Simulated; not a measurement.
# Mo3N4: single-point calculation

System: Mo3N4 (Pm-3m, 7 atoms in the cell).
Method: DFT PBE, scalar-relativistic, plane waves, PAW, no spin polarisation.

It belongs to a series of runs on one base structure; here: states by energy: transport at constant relaxation time.

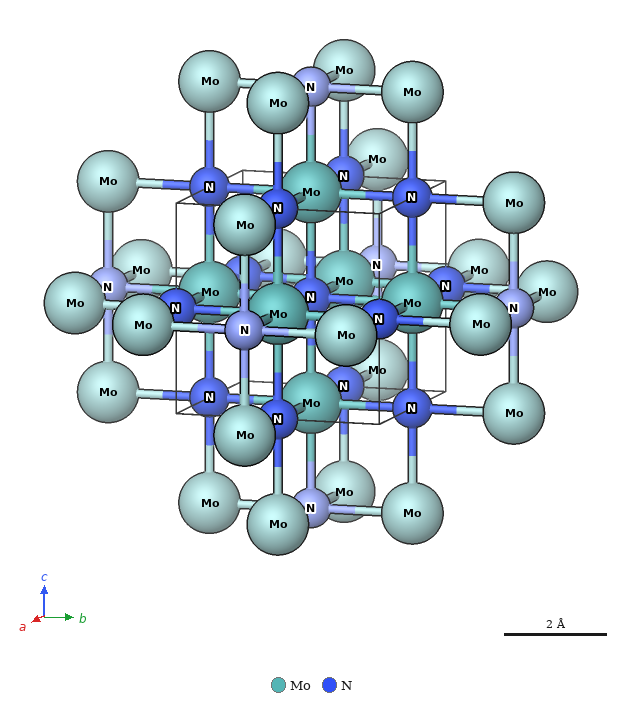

The structure as given in the input (ball-and-stick view of the cell of the calculation, seen slightly off an axis; neighbours outside the cell are drawn fainter). Near neighbours in the crystal (not all of them lie inside the picture): Mo has 6 N at 2.10 Å; N has 6 Mo at 2.10 Å; N has 4 Mo at 2.10 Å.

## The input
```yaml
crystal:
  lattice:
    - [4.2036780531, 0.0, 0.0]
    - [0.0, 4.2036780531, 0.0]
    - [0.0, 0.0, 4.2036780531]
  atoms:
    - { symbol: Mo, position: [0.5, 0.5, 0.0] }
    - { symbol: Mo, position: [0.0, 0.5, 0.5] }
    - { symbol: Mo, position: [0.5, 0.0, 0.5] }
    - { symbol: "N", position: [0.5, 0.5, 0.5] }
    - { symbol: "N", position: [0.5, 0.0, 0.0] }
    - { symbol: "N", position: [0.0, 0.5, 0.0] }
    - { symbol: "N", position: [0.0, 0.0, 0.5] }
basis:
  ecutwfc: 420
kpoints:
  mp_grid: { grid: [8, 8, 8] }
hamiltonian:
  xc: pbe
scf:
  occupations: { method: fermi_dirac, width: 0.15 }
output:
  eigenvalues: true
  states_by_energy: {}
checkpoint:
  read: start.run
  write: ck
  compress: false
  write_wavefunctions: false
  write_every: 100000
```

Machine: 2 threads of Intel Xeon @ 2.90GHz (Ice Lake), 192 GiB of memory available, shared host.

Launch command:
```bash
dft run input.yaml --threads 2 --pin off --max-ram 7168MiB --backend cpu --events-out ev --progress --plain --runs-dir out
```

## Log
```
Warning: checkpoint.read: basis.xc_grid differs: saved 2, current 1 (points along each axis for each point of the dense box; where the key is left out runs that use forces, runs that use the stress, dielectric runs by a finite field, finite-displacement phonons, runs of phonons.displacement_patterns under a GGA or a meta-GGA, phonons by method: dfpt, dielectric runs by the response, runs on support functions, runs on PAW files under a meta-GGA or a hybrid on one, runs at kind: all_electron or under a hybrid on a GGA, runs under a text's formulas of a gradient, and runs on PAW files that evaluate rPW86 or Becke's exchange or LYP's correlation can take a finer level, which can go by the root key accuracy; a number is taken as typed: the saved number, typed, holds this deck to the state's level, where the deck is accepted there); the SCF iterates at this deck's level from the saved density; a trajectory continued from that state goes on on another energy surface; basis.xc_grid: 2, typed and accepted, keeps it on the saved one
band count auto-derived: 39 (N_el = 62.0; filled up to band 31; 38 by the electrons, moments and atoms)
Engine: dft, x86_64-unknown-linux-gnu
Pseudopotentials: kind: paw
Pseudopotential: Mo, paw, valence charge 14, recommended cutoff 420 eV (normal), Mo.paw
Pseudopotential: N, paw, valence charge 5, recommended cutoff 420 eV (normal), N.paw
Functional definition: PBE
  parameter kappa = 0.804
  parameter beta = 0.06672455060314922
  exchange = pbe_x(kappa = kappa, mu = beta*pi^2/3)
  correlation = pbe_c(beta = beta)
Crystal: 7 atoms, lattice volume = 74.283 Å³
Basis set: ecut = 420 eV, 1419 PW (Γ)
Bands: 39, of which v1, the nominal top of the filled ones, is band 31 counted from 1 (30 counted from 0)
Symmetry: 48 space group operations
Space group: Pm-3m (ITA 221), of the structure as read, at distance tolerance 4.2e-5 Å
k-points: 35 of 512
Non-local potential: Mo, projectors of the file, l = 0: 3, l = 1: 2, l = 2: 2, l = 3: 1
Non-local potential: N, projectors of the file, l = 0: 2, l = 1: 2, l = 2: 1
PAW form: soft (Blöchl's): semilocal exchange-correlation on the pseudo side does not see the compensation charge
PAW one-centre angular grid: Mo, 590 points (default); XC on 64 Gauss nodes
PAW one-centre angular grid: N, 110 points (default); XC on 64 Gauss nodes
Initial density: read from a saved state, or passed on in memory by an earlier SCF of this step, an earlier step, the calling program or the single point that the run made first
Initial wavefunctions: pseudopotential atomic-orbital guess
Functional: x = pbe(κ = 0.804, μ = 0.2195149727645171), c = pbe(β = 0.06672455060314922)
iter 1 solved again at ethr=9.42e-8 eV; its pass at ethr=3.10e-3 eV (dr2=5.84e-5 eV) is discarded
SCF iter   1: F=—  HF=-16405.178160 eV  |F-HF|=—  |Δ(HF+E_count)|=         —  Δρ=1.66e-5  dr2=1.45e-7  ethr=9.42e-8  ⟨swp⟩=4.0  Hψ=9741  notcnv=0
preconditioner: auto → LDOS  [metal: Δε(μ)=0.006 eV  Ē_g=8.580 eV  σ=0.150 eV  W_gap=0.01  n_scr=26 (ndim 8)  ℏωp=26.6 eV  f_vac=0.021  D(μ)=3.92/eV (n_scr^D=32)  β→1.0]
SCF iter   2: F=-16405.178160 eV  HF=-16405.178160 eV  |F-HF|=3.14e-8  |Δ(HF+E_count)|=   3.10e-8  Δρ=7.10e-6  dr2=3.65e-8  ethr=1.61e-10  ⟨swp⟩=3.5  Hψ=4633  notcnv=0
SCF 1 converged in 2 iterations: F = -16405.178160 eV  dr2 = 3.65e-8
  greatest PAW one-centre occupation: 0.998 electrons in one spin orbital (limit 2), on the Mo atom at site 2 (counted from 0), in its partial waves of l = 0
NSCF: frozen V_eff on 8 k-points
SCF converged after 2 iterations
Free energy (F): -16405.178160 eV
Harris-Foulkes:  -16405.178160 eV  (|F-HF|=3.14e-8)
Internal energy: -16404.893373 eV  (E = F + TS)
E sigma→0 (E₀):  -16405.035767 eV
Entropy (-TS):   -0.284787 eV (-40.684 meV/atom)
Fermi energy:    17.383757 eV
--- Per-component energies (eV) ---
  E_band       = -216.561500
  E_kinetic    = 1844.034923
  E_local      = -3540.413499  (includes V_loc(G=0)·N_el)
  E_nonlocal   = 607.147377
  E_hartree    = 1184.496736
  E_xc         = -790.181819
  E_vxc        = -992.000495  (∫ρ·V_xc dr)
  E_paw        = -10110.076389  (= ΣΔE_a)
  E_vpaw       = -504.325243  (= ΣTr[D̂ρ^β])
  E_aug_tail   = 0.000622  (compensation charges beyond the density's cutoff)
  E_ewald      = -5599.901324
  E_smearing   = -0.284787  (= −TS)
  E_closure    = 0.000000  (closes the sum)
  Σ components = -16405.178160   (vs F -16405.178160, Δ=0.00e0)
--- Band table (eV; the first three rows and the last of 35) ---
  k-point 0: bands = ["-45.0825", "-44.9448", "-44.9448", "-19.5196", "-19.5196", "-19.5196", "-19.0023", "-19.0023", "-19.0023", "-18.8805", "-18.8805", "-18.8805", "-0.7644", "1.1518", "2.0750", "2.0750", "11.8457", "11.8457", "11.8457", "12.6298", "12.6298", "12.6298", "13.9331", "13.9331", "13.9331", "14.7110", "14.7110", "14.7110", "15.9031", "15.9031", "15.9031", "16.5757", "16.5757", "16.5757", "16.9224", "16.9224", "18.2751", "19.2750", "19.2750"]
  k-point 1: bands = ["-45.0779", "-44.9495", "-44.9448", "-19.5081", "-19.5081", "-19.5028", "-19.0061", "-19.0061", "-19.0057", "-18.9071", "-18.8887", "-18.8887", "-0.6614", "1.2418", "2.0839", "2.1801", "11.4602", "11.7577", "11.7577", "12.4193", "12.4193", "12.6704", "13.1968", "13.9672", "14.2138", "14.2138", "14.8387", "14.8387", "15.4148", "15.4148", "15.4372", "16.4869", "16.9833", "17.1948", "17.1948", "17.9632", "18.6944", "19.2413", "19.2413"]
  k-point 2: bands = ["-45.0650", "-44.9624", "-44.9447", "-19.4781", "-19.4781", "-19.4546", "-19.0193", "-19.0193", "-19.0139", "-18.9789", "-18.9070", "-18.9070", "-0.3976", "1.4659", "2.1129", "2.4524", "10.5744", "11.5533", "11.5533", "11.9189", "12.1332", "12.1332", "12.6640", "12.7751", "14.3432", "14.3432", "14.8804", "14.8804", "15.0310", "15.5603", "15.5603", "16.2688", "17.0612", "18.0379", "18.0379", "19.0756", "19.0756", "19.1001", "19.2776"]
  k-point 34: bands = ["-44.9900", "-44.9900", "-44.9900", "-19.9513", "-19.3655", "-19.3655", "-19.3655", "-19.0104", "-19.0104", "-18.7671", "-18.7671", "-18.7671", "1.6563", "3.4730", "3.4730", "3.4730", "8.1265", "8.1265", "8.1265", "9.6760", "10.4051", "10.4051", "10.4051", "10.6968", "10.6968", "10.6968", "15.0537", "15.0537", "18.0920", "18.0920", "18.0920", "18.9502", "18.9502", "18.9502", "19.6475", "19.6475", "19.9951", "23.8299", "24.1805"]
```

## Results in brief

```csv
quantity,value
outcome,converged
space group (tolerance 0.01 Å),Pm-3m (221)
electrons treated,62
free energy,−16405.1782 eV
Fermi energy,17.384 eV
gap on the k-point mesh,none (metallic)
wall time,2.7 min (CPU time 4.9 min)
peak memory,0.95 GiB
```

## Notes

Results for this metal are sensitive to the k-point mesh.
